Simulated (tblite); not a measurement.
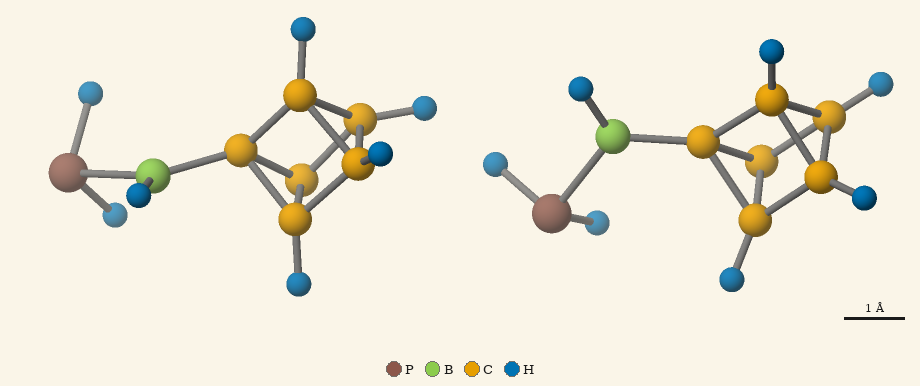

Two geometries of C₆H₇BP (multiplicity 2), drawn at one scale. One is the start of a relaxation, the other its converged end. Style: ball-and-stick. Shown at a tilt.

These are results of GFN2-xTB geometry optimisation, gas phase (tblite), not measurements. 

### Which geometry has the lower energy?

The right one is the relaxed one. The energy falls by 2.671 eV in 110 geometry steps. The largest move after the best rigid fit is that of an H atom, 1.93 Å. By element the largest moves are H 1.93 Å, P 0.81 Å, B 0.70 Å, C 0.31 Å. Among the contacts that change: B–C 1.588 → 1.512 Å, H–P 1.456 → 1.380 Å, B–P 1.944 → 1.882 Å, C–C 1.518 → 1.575 Å. Bond angles that change, for instance: C–C–H 104.9° → 134.4°, C–C–H 102.7° → 129.7°, C–C–H 104.3° → 129.5°. Groups turn about B–P by about 85°.

Run time: the GFN2-xTB geometry optimisation behind this (15 atoms in its input) took 0.64 s (wall time) on one thread of Arm Neoverse V2, with a peak memory of 0.18 GiB. The host was shared with other jobs, which can slow a run.
